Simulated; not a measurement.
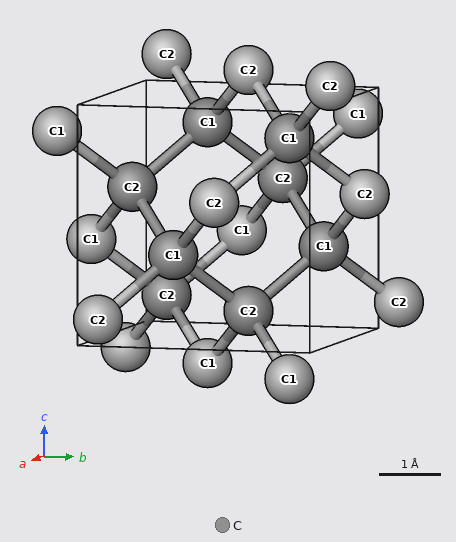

*The structure as given in the input (ball-and-stick view of the cell 4 times as large as that of the calculation, set on its symmetry axes, seen slightly off an axis; neighbours outside the cell are drawn fainter; atoms are numbered from 1 in the order of the input).*

Near neighbours in the crystal (not all of them lie inside the picture): C has 4 C at 1.74 Å.

## Geometry relaxation, with input and output: C (part 1 of 2)

- system: C (Fd-3m, 2 atoms in the cell)
- method: DFT, PBE, PAW with the program's default frozen-core files, scalar-relativistic, no spin polarisation

The structure was built on a prototype by a generator; it need not be a known phase. It belongs to a series of runs on one base structure; here: bulk cell relaxed. Figures and captions count atoms from 1; the log counts them from 0 in places.

What the program printed
```
Engine: dft, x86_64-unknown-linux-gnu
Pseudopotentials: kind: paw
Pseudopotential: C, paw, valence charge 4, recommended cutoff 420 eV (normal), C.paw
Functional definition: PBE
  parameter kappa = 0.804
  parameter beta = 0.06672455060314922
  exchange = pbe_x(kappa = kappa, mu = beta*pi^2/3)
  correlation = pbe_c(beta = beta)
Crystal: 2 atoms, lattice volume = 16.250 Å³
Basis set: ecut = 420 eV, 331 PW (Γ), exchange–correlation on 40×40×40 points (8 copies of the dense FFT grid, shifted against one another)
Bands: 8, of which v1, the nominal top of the filled ones, is band 4 counted from 1 (3 counted from 0)
Symmetry: 48 space group operations
Space group: Fd-3m (ITA 227), of the structure as read, at distance tolerance 2.5e-5 Å
k-points: 104 of 2744
Non-local potential: C, projectors of the file, l = 0: 2, l = 1: 2, l = 2: 1
PAW form: soft (Blöchl's): semilocal exchange-correlation on the pseudo side does not see the compensation charge
PAW one-centre angular grid: C, 110 points (default); XC on 64 Gauss nodes
Initial density: superposition of atomic densities (neutral atoms: chi_scale 0, normalization atom), corrected by the library's trained network
Initial wavefunctions: pseudopotential atomic-orbital guess
Functional: x = pbe(κ = 0.804, μ = 0.2195149727645171), c = pbe(β = 0.06672455060314922)
SCF iter   1: F=—  HF=-500.045269 eV  |F-HF|=—  |Δ(HF+E_count)|=         —  Δρ=2.11e-3  dr2=2.15e-4  ethr=1.77e-3  ⟨swp⟩=4.4  Hψ=5167  notcnv=0
preconditioner: auto → none  [insulator: Δε(μ)=3.383 eV  Ē_g=14.856 eV  σ=0.020 eV  W_gap=1.00  n_scr=0 (ndim 8)  ℏωp=26.1 eV  f_vac=0.000  D(μ)=0.00/eV (n_scr^D=0)  ε∞_Penn≈4.1]
SCF iter   2: F=—  HF=-500.045151 eV  |F-HF|=—  |Δ(HF+E_count)|=   1.19e-4  Δρ=1.15e-3  dr2=6.94e-5  ethr=2.69e-6  ⟨swp⟩=2.6  Hψ=2059  notcnv=0
SCF iter   3: F=—  HF=-500.045217 eV  |F-HF|=—  |Δ(HF+E_count)|=   6.59e-5  Δρ=1.74e-4  dr2=3.13e-6  ethr=8.67e-7  ⟨swp⟩=2.8  Hψ=1271  notcnv=0
SCF iter   4: F=—  HF=-500.045216 eV  |F-HF|=—  |Δ(HF+E_count)|=   5.96e-7  Δρ=6.60e-5  dr2=4.99e-7  ethr=3.91e-8  ⟨swp⟩=1.0  Hψ=840  notcnv=0
iter 5 did not close the SCF: its close was put off for the readings that it lacked (scf_convergence_deferred on its scf_iter line)
SCF iter   5: F=-500.045216 eV  HF=-500.045216 eV  |F-HF|=1.39e-9  |Δ(HF+E_count)|=   1.21e-7  Δρ=3.29e-6  dr2=8.86e-10  ethr=6.24e-9  ⟨swp⟩=2.0  Hψ=1251  notcnv=0
SCF iter   6: F=-500.045216 eV  HF=-500.045216 eV  |F-HF|=9.44e-12  |Δ(HF+E_count)|=   1.51e-9  Δρ=1.01e-6  dr2=8.44e-11  ethr=1.11e-11  ⟨swp⟩=1.2  Hψ=2488  notcnv=0
SCF 1 converged in 6 iterations: F = -500.045216 eV  dr2 = 8.44e-11
  greatest PAW one-centre occupation: 0.611 electrons in one spin orbital (limit 2), on the C atom at site 1 (counted from 0), in its partial waves of l = 0
relax step   1: F+E_penalty+E_count = -500.04521586 eV  Δ(F+E_penalty+E_count) = +0.000e0 eV  max|allowed force component| = 3.701e-17 eV/Å  Δτ_max = 0.0000 Å  P = -77.327 GPa  Ω = 16.250 Å³  (6 SCF iters, dr2 threshold 1.00e-7 eV, accepted)
Crystal: 2 atoms, lattice volume = 13.987 Å³
Basis set: ecut = 420 eV, 283 PW (Γ), exchange–correlation on 40×40×40 points (8 copies of the dense FFT grid, shifted against one another)
Initial density: handed on by an earlier stage of this run
Initial wavefunctions: those handed on with the density
iter 1 solved again at ethr=1.00e-3 eV; its pass at ethr=3.10e-3 eV (dr2=8.03e-2 eV) is discarded
SCF iter   1: F=—  HF=-501.071939 eV  |F-HF|=—  |Δ(HF+E_count)|=         —  Δρ=2.51e-2  dr2=8.07e-2  ethr=1.00e-3  ⟨swp⟩=1.0  Hψ=6606  notcnv=0
preconditioner: auto → none  [insulator: Δε(μ)=3.807 eV  Ē_g=16.696 eV  σ=0.020 eV  W_gap=1.00  n_scr=0 (ndim 8)  ℏωp=28.1 eV  f_vac=0.000  D(μ)=0.00/eV (n_scr^D=0)  ε∞_Penn≈3.8]
SCF iter   2: F=—  HF=-501.048906 eV  |F-HF|=—  |Δ(HF+E_count)|=   2.30e-2  Δρ=1.04e-2  dr2=1.44e-2  ethr=1.00e-3  ⟨swp⟩=2.4  Hψ=1331  notcnv=0
SCF iter   3: F=—  HF=-501.045316 eV  |F-HF|=—  |Δ(HF+E_count)|=   3.59e-3  Δρ=8.14e-4  dr2=4.99e-5  ethr=1.81e-4  ⟨swp⟩=3.0  Hψ=1664  notcnv=0
SCF iter   4: F=—  HF=-501.045384 eV  |F-HF|=—  |Δ(HF+E_count)|=   6.89e-5  Δρ=8.82e-5  dr2=8.82e-7  ethr=6.24e-7  ⟨swp⟩=2.3  Hψ=1201  notcnv=0
iter 5 did not close the SCF: its close was put off for the readings that it lacked (scf_convergence_deferred on its scf_iter line)
SCF iter   5: F=-501.045384 eV  HF=-501.045384 eV  |F-HF|=1.43e-10  |Δ(HF+E_count)|=   2.86e-8  Δρ=8.40e-6  dr2=5.02e-9  ethr=1.10e-8  ⟨swp⟩=2.0  Hψ=1216  notcnv=0
SCF iter   6: F=-501.045384 eV  HF=-501.045384 eV  |F-HF|=9.66e-12  |Δ(HF+E_count)|=  7.11e-10  Δρ=2.68e-7  dr2=2.99e-12  ethr=6.27e-11  ⟨swp⟩=1.5  Hψ=2533  notcnv=0
SCF 2 converged in 6 iterations: F = -501.045384 eV  dr2 = 2.99e-12
  greatest PAW one-centre occupation: 0.618 electrons in one spin orbital (limit 2), on the C atom at site 1 (counted from 0), in its partial waves of l = 0
relax step   2: F+E_penalty+E_count = -501.04538440 eV  Δ(F+E_penalty+E_count) = -1.000e0 eV  max|allowed force component| = 1.665e-16 eV/Å  Δτ_max = 0.0000 Å  P = -59.731 GPa  Ω = 13.987 Å³  energy of the carried Pulay correction = +9.247e-3 eV  (6 SCF iters, dr2 threshold 2.00e-7 eV, accepted)
Crystal: 2 atoms, lattice volume = 11.945 Å³
Basis set: ecut = 420 eV, 259 PW (Γ), exchange–correlation on 40×40×40 points (8 copies of the dense FFT grid, shifted against one another)
iter 1 solved again at ethr=1.45e-3 eV; its pass at ethr=3.10e-3 eV (dr2=1.16e-1 eV) is discarded
SCF iter   1: F=—  HF=-501.628655 eV  |F-HF|=—  |Δ(HF+E_count)|=         —  Δρ=3.35e-2  dr2=1.16e-1  ethr=1.45e-3  ⟨swp⟩=1.0  Hψ=6908  notcnv=0
preconditioner: auto → none  [insulator: Δε(μ)=4.189 eV  Ē_g=18.864 eV  σ=0.020 eV  W_gap=1.00  n_scr=0 (ndim 8)  ℏωp=30.4 eV  f_vac=0.000  D(μ)=0.00/eV (n_scr^D=0)  ε∞_Penn≈3.6]
SCF iter   2: F=—  HF=-501.593796 eV  |F-HF|=—  |Δ(HF+E_count)|=   3.49e-2  Δρ=1.36e-2  dr2=1.99e-2  ethr=1.45e-3  ⟨swp⟩=2.4  Hψ=1350  notcnv=0
SCF iter   3: F=—  HF=-501.588379 eV  |F-HF|=—  |Δ(HF+E_count)|=   5.42e-3  Δρ=1.04e-3  dr2=6.73e-5  ethr=2.49e-4  ⟨swp⟩=3.0  Hψ=1661  notcnv=0
SCF iter   4: F=—  HF=-501.588467 eV  |F-HF|=—  |Δ(HF+E_count)|=   8.88e-5  Δρ=1.35e-4  dr2=1.87e-6  ethr=8.41e-7  ⟨swp⟩=2.3  Hψ=1239  notcnv=0
iter 5 did not close the SCF: its close was put off for the readings that it lacked (scf_convergence_deferred on its scf_iter line)
SCF iter   5: F=-501.588467 eV  HF=-501.588467 eV  |F-HF|=3.10e-9  |Δ(HF+E_count)|=   3.11e-7  Δρ=1.21e-5  dr2=1.08e-8  ethr=2.34e-8  ⟨swp⟩=2.0  Hψ=1241  notcnv=0
SCF iter   6: F=-501.588467 eV  HF=-501.588467 eV  |F-HF|=1.07e-11  |Δ(HF+E_count)|=   2.06e-9  Δρ=3.43e-7  dr2=2.88e-12  ethr=1.35e-10  ⟨swp⟩=1.0  Hψ=2525  notcnv=0
SCF 3 converged in 6 iterations: F = -501.588467 eV  dr2 = 2.88e-12
  greatest PAW one-centre occupation: 0.636 electrons in one spin orbital (limit 2), on the C atom at site 1 (counted from 0), in its partial waves of l = 0
relax step   3: F+E_penalty+E_count = -501.58846718 eV  Δ(F+E_penalty+E_count) = -5.431e-1 eV  max|allowed force component| = 2.776e-16 eV/Å  Δτ_max = 0.0000 Å  P = -18.066 GPa  Ω = 11.945 Å³  energy of the carried Pulay correction = +1.887e-2 eV  (6 SCF iters, dr2 threshold 2.00e-7 eV, accepted)
Crystal: 2 atoms, lattice volume = 11.236 Å³
Basis set: ecut = 420 eV, 229 PW (Γ), exchange–correlation on 40×40×40 points (8 copies of the dense FFT grid, shifted against one another)
iter 1 solved again at ethr=2.73e-4 eV; its pass at ethr=3.10e-3 eV (dr2=2.18e-2 eV) is discarded
SCF iter   1: F=—  HF=-501.626843 eV  |F-HF|=—  |Δ(HF+E_count)|=         —  Δρ=1.52e-2  dr2=2.21e-2  ethr=2.73e-4  ⟨swp⟩=1.0  Hψ=6763  notcnv=0
preconditioner: auto → none  [insulator: Δε(μ)=4.232 eV  Ē_g=19.764 eV  σ=0.020 eV  W_gap=1.00  n_scr=0 (ndim 8)  ℏωp=31.3 eV  f_vac=0.000  D(μ)=0.00/eV (n_scr^D=0)  ε∞_Penn≈3.5]
SCF iter   2: F=—  HF=-501.620519 eV  |F-HF|=—  |Δ(HF+E_count)|=   6.32e-3  Δρ=6.11e-3  dr2=3.73e-3  ethr=2.73e-4  ⟨swp⟩=2.1  Hψ=1277  notcnv=0
SCF iter   3: F=—  HF=-501.619511 eV  |F-HF|=—  |Δ(HF+E_count)|=   1.01e-3  Δρ=5.00e-4  dr2=1.67e-5  ethr=4.66e-5  ⟨swp⟩=3.0  Hψ=1664  notcnv=0
SCF iter   4: F=—  HF=-501.619529 eV  |F-HF|=—  |Δ(HF+E_count)|=   1.87e-5  Δρ=1.08e-4  dr2=1.13e-6  ethr=2.09e-7  ⟨swp⟩=2.2  Hψ=1230  notcnv=0
iter 5 did not close the SCF: its close was put off for the readings that it lacked (scf_convergence_deferred on its scf_iter line)
SCF iter   5: F=-501.619529 eV  HF=-501.619529 eV  |F-HF|=4.66e-9  |Δ(HF+E_count)|=   3.20e-7  Δρ=1.12e-5  dr2=1.13e-8  ethr=1.41e-8  ⟨swp⟩=2.0  Hψ=1248  notcnv=0
SCF iter   6: F=-501.619529 eV  HF=-501.619529 eV  |F-HF|=1.37e-11  |Δ(HF+E_count)|=   3.45e-9  Δρ=6.65e-7  dr2=3.90e-11  ethr=1.41e-10  ⟨swp⟩=1.0  Hψ=2496  notcnv=0
SCF 4 converged in 6 iterations: F = -501.619529 eV  dr2 = 3.90e-11
  greatest PAW one-centre occupation: 0.645 electrons in one spin orbital (limit 2), on the C atom at site 1 (counted from 0), in its partial waves of l = 0
relax step   4: F+E_penalty+E_count = -501.61952917 eV  Δ(F+E_penalty+E_count) = -3.106e-2 eV  max|allowed force component| = 2.035e-16 eV/Å  Δτ_max = 0.0000 Å  P = +6.915 GPa  Ω = 11.236 Å³  energy of the carried Pulay correction = +2.255e-2 eV  (6 SCF iters, dr2 threshold 2.00e-7 eV, accepted)
Crystal: 2 atoms, lattice volume = 11.412 Å³
iter 1 solved again at ethr=1.98e-5 eV; its pass at ethr=3.10e-3 eV (dr2=1.58e-3 eV) is discarded
SCF iter   1: F=—  HF=-501.622844 eV  |F-HF|=—  |Δ(HF+E_count)|=         —  Δρ=3.97e-3  dr2=1.55e-3  ethr=1.98e-5  ⟨swp⟩=1.0  Hψ=6452  notcnv=0
preconditioner: auto → none  [insulator: Δε(μ)=4.109 eV  Ē_g=19.542 eV  σ=0.020 eV  W_gap=1.00  n_scr=0 (ndim 8)  ℏωp=31.1 eV  f_vac=0.000  D(μ)=0.00/eV (n_scr^D=0)  ε∞_Penn≈3.5]
SCF iter   2: F=—  HF=-501.622430 eV  |F-HF|=—  |Δ(HF+E_count)|=   4.15e-4  Δρ=1.61e-3  dr2=2.68e-4  ethr=1.93e-5  ⟨swp⟩=2.0  Hψ=1233  notcnv=0
SCF iter   3: F=—  HF=-501.622362 eV  |F-HF|=—  |Δ(HF+E_count)|=   6.80e-5  Δρ=1.32e-4  dr2=1.20e-6  ethr=3.35e-6  ⟨swp⟩=2.0  Hψ=1248  notcnv=0
SCF iter   4: F=—  HF=-501.622363 eV  |F-HF|=—  |Δ(HF+E_count)|=   1.82e-6  Δρ=2.74e-5  dr2=7.36e-8  ethr=1.50e-8  ⟨swp⟩=2.2  Hψ=1228  notcnv=0
iter 5 did not close the SCF: its close was put off for the readings that it lacked (scf_convergence_deferred on its scf_iter line)
SCF iter   5: F=-501.622363 eV  HF=-501.622363 eV  |F-HF|=2.20e-10  |Δ(HF+E_count)|=   2.28e-8  Δρ=2.50e-6  dr2=5.48e-10  ethr=9.20e-10  ⟨swp⟩=2.0  Hψ=1248  notcnv=0
SCF iter   6: F=-501.622363 eV  HF=-501.622363 eV  |F-HF|=7.39e-13  |Δ(HF+E_count)|=  1.83e-10  Δρ=1.64e-7  dr2=2.34e-12  ethr=6.85e-12  ⟨swp⟩=1.0  Hψ=2500  notcnv=0
SCF 5 converged in 6 iterations: F = -501.622363 eV  dr2 = 2.34e-12
  greatest PAW one-centre occupation: 0.643 electrons in one spin orbital (limit 2), on the C atom at site 1 (counted from 0), in its partial waves of l = 0
relax step   5: F+E_penalty+E_count = -501.62236343 eV  Δ(F+E_penalty+E_count) = -2.834e-3 eV  max|allowed force component| = 2.220e-16 eV/Å  Δτ_max = 0.0000 Å  P = +0.016 GPa  Ω = 11.412 Å³  energy of the carried Pulay correction = +2.162e-2 eV  (6 SCF iters, dr2 threshold 2.00e-7 eV, accepted)
Basis set: ecut = 420 eV, 229 PW (Γ), exchange–correlation on 36×36×36 points (8 copies of the dense FFT grid, shifted against one another)
Initial wavefunctions: pseudopotential atomic-orbital guess (no wavefunctions were taken with the density)
iter 1 solved again at ethr=2.52e-7 eV; its pass at ethr=3.10e-3 eV (dr2=2.01e-5 eV) is discarded
SCF iter   1: F=—  HF=-501.615686 eV  |F-HF|=—  |Δ(HF+E_count)|=         —  Δρ=1.06e-3  dr2=1.67e-5  ethr=2.52e-7  ⟨swp⟩=2.1  Hψ=7583  notcnv=0
preconditioner: auto → none  [insulator: Δε(μ)=4.123 eV  Ē_g=19.543 eV  σ=0.020 eV  W_gap=1.00  n_scr=0 (ndim 8)  ℏωp=31.1 eV  f_vac=0.000  D(μ)=0.00/eV (n_scr^D=0)  ε∞_Penn≈3.5]
SCF iter   2: F=—  HF=-501.615714 eV  |F-HF|=—  |Δ(HF+E_count)|=   2.77e-5  Δρ=5.31e-4  dr2=3.86e-6  ethr=2.09e-7  ⟨swp⟩=2.0  Hψ=1176  notcnv=0
SCF iter   3: F=—  HF=-501.615725 eV  |F-HF|=—  |Δ(HF+E_count)|=   1.06e-5  Δρ=2.38e-5  dr2=1.10e-8  ethr=4.83e-8  ⟨swp⟩=2.3  Hψ=1217  notcnv=0
SCF iter   4: F=—  HF=-501.615725 eV  |F-HF|=—  |Δ(HF+E_count)|=   2.38e-7  Δρ=1.04e-6  dr2=2.30e-11  ethr=1.38e-10  ⟨swp⟩=2.2  Hψ=1241  notcnv=0
iter 5 did not close the SCF: its close was put off for the readings that it lacked (scf_convergence_deferred on its scf_iter line)
SCF iter   5: F=-501.615725 eV  HF=-501.615725 eV  |F-HF|=7.39e-13  |Δ(HF+E_count)|=  8.45e-11  Δρ=7.78e-8  dr2=1.47e-13  ethr=1.00e-12  ⟨swp⟩=2.4  Hψ=1195  notcnv=0
SCF iter   6: F=-501.615725 eV  HF=-501.615725 eV  |F-HF|=5.68e-14  |Δ(HF+E_count)|=  9.66e-13  Δρ=3.83e-9  dr2=5.46e-16  ethr=1.00e-12  ⟨swp⟩=3.0  Hψ=2906  notcnv=0
SCF 6 converged in 6 iterations: F = -501.615725 eV  dr2 = 5.46e-16
relax step   6: F+E_penalty+E_count = -501.61572454 eV  Δ(F+E_penalty+E_count) = +6.639e-3 eV  max|allowed force component| = 2.313e-16 eV/Å  Δτ_max = 0.0000 Å  P = -0.824 GPa  Ω = 11.412 Å³  stress off target by 8.24e-1 GPa  SCF on the basis re-selected at this cell (its energy is not comparable with the rows above)  (6 SCF iters)
basis re-selected at this cell: Δ(F+E_penalty+E_count) = +6.639e-3 eV, ΔP = -0.840 GPa vs the last step (what re-selecting the basis moved, of the pressure what is left beyond the Pulay correction that the steps carried, after the strain that the cell walked since its last selection, with what the two solves' SCF thresholds leave and, on support functions, any second-order correction that the steps lacked; it is no measure of the basis error at this ecutwfc). The dense FFT grid was sized anew with the basis: this SCF ran on 18×18×18 points, the steps before it on 20×20×20, so part of this shift can come from that change (see relax.cell in the input reference). This SCF's stress stands 8.24e-1 GPa from its target on what of the cell is left free (relax.cell.stress_tol is 5.00e-2 GPa) and its largest allowed force component is 2.31e-16 eV/Å (relax.f_tol is 5.00e-3 eV/Å): not within both, so this SCF does not close the relaxation
Crystal: 2 atoms, lattice volume = 11.390 Å³
iter 1 solved again at ethr=2.82e-7 eV; its pass at ethr=3.10e-3 eV (dr2=2.26e-5 eV) is discarded
```

The run behind this (2 atoms in its input) took 4.4 s on one thread of Intel Xeon Platinum 8488C (Sapphire Rapids), with a peak memory of 0.3 GiB. Command: `dft run input.yaml --threads 1 --pin off --max-ram 3584MiB --backend cpu --events-out ev --progress --plain --runs-dir out`. The host was shared, and the program was a development build.
